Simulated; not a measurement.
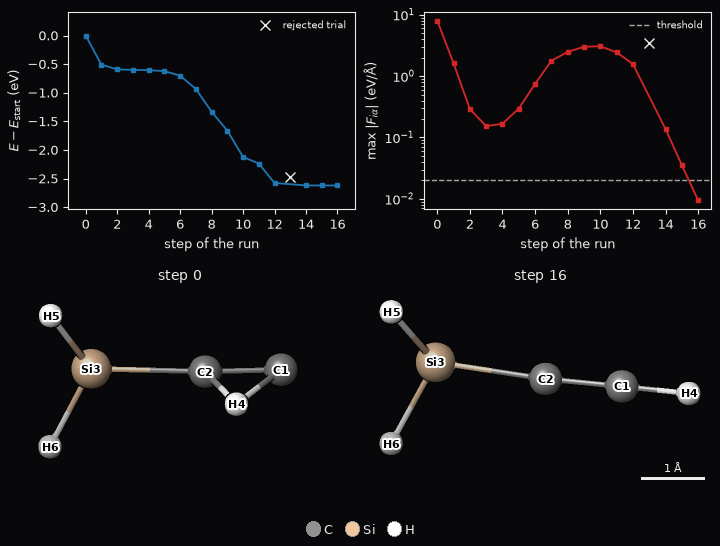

First and last geometry of a relaxation of C2H3Si (multiplicity 2), with the history of the run. A ball-and-stick model, seen at a tilt.

The run was meant to prepare an end point of a later path (hydrogen shift) calculation, from a guessed geometry; whether the relaxed structure still is that end point isn't judged here.

These are results of an electronic-structure code, UKS PBE-D4/def2-SVP, not measurements.

The input:
```yaml
crystal:
  periodic: [false, false, false]
  atoms:
    - { symbol: C, position_ang: [-0.66954, -1.60964, -0.22139] }
    - { symbol: C, position_ang: [-0.22799, -0.49291, -0.0742] }
    - { symbol: Si, position_ang: [0.27641, 1.23951, 0.11266] }
    - { symbol: H, position_ang: [0.50747, -1.28578, 0.06202] }
    - { symbol: H, position_ang: [1.11667, 1.76985, -0.94456] }
    - { symbol: H, position_ang: [0.52333, 1.68704, 1.47045] }
magnetization:
  spin_polarized: true
  initial_magnetization: 1
basis:
  gaussian: { orbitals: def2-SVP }
hamiltonian:
  xc: pbe
  dispersion: d4
relax:
  f_tol: 0.02
  max_steps: 50
```

Run as
```bash
dft run input.yaml --threads 1 --pin off --max-ram 2048MiB --backend cpu --events-out ev --progress --plain --runs-dir out
```

Did the run converge, and what did it change?

Answer. It converged. Over 15 accepted moves (16 points after the start) the energy falls by 2.621 eV. Largest force component: 8 eV/Å at the start, 0.0094 eV/Å at the end. The line search rejected the trial step at point 13 of the run, counted from 0. H4 moves most after the best rigid fit: 1.50 Å. Largest moves by element: H 1.50 Å, C 0.59 Å, Si 0.31 Å. Some distances before and after: C2–H4 1.090 → 2.316 Å, C1–H4 1.253 → 1.082 Å, Si3–H5 1.451 → 1.503 Å, C1–C2 1.210 → 1.234 Å. Bonds break: C2–H4 (1.09 → 2.32 Å). Among the angles between lasting bonds that change: C2–C1–H4 52.5° → 179.3°, H5–Si3–H6 118.1° → 112.4°, C2–Si3–H5 115.8° → 111.8°.

```
step  E − E(0), eV  largest force component, eV/Å      note
   0        0.0000                         8.0344          
   1       -0.5084                         1.6252          
   2       -0.5916                         0.2911          
   3       -0.6000                         0.1526          
   4       -0.6064                         0.1674          
   5       -0.6214                         0.2954          
   6       -0.7013                         0.7446          
   7       -0.9334                         1.7770          
   8       -1.3310                         2.4769          
   9       -1.6617                         3.0079          
  10       -2.1214                         3.0628          
  11       -2.2383                         2.4343          
  12       -2.5771                         1.5672          
  13       -2.4644                         3.4208  rejected
  14       -2.6195                         0.1369          
  15       -2.6204                         0.0353          
  16       -2.6207                         0.0094
```

The PBE-D4/def2-SVP relaxation behind this (6 atoms in its input) took 35 s of wall time on one thread of Arm Neoverse V2. The host was shared with other jobs. The program was a development build.
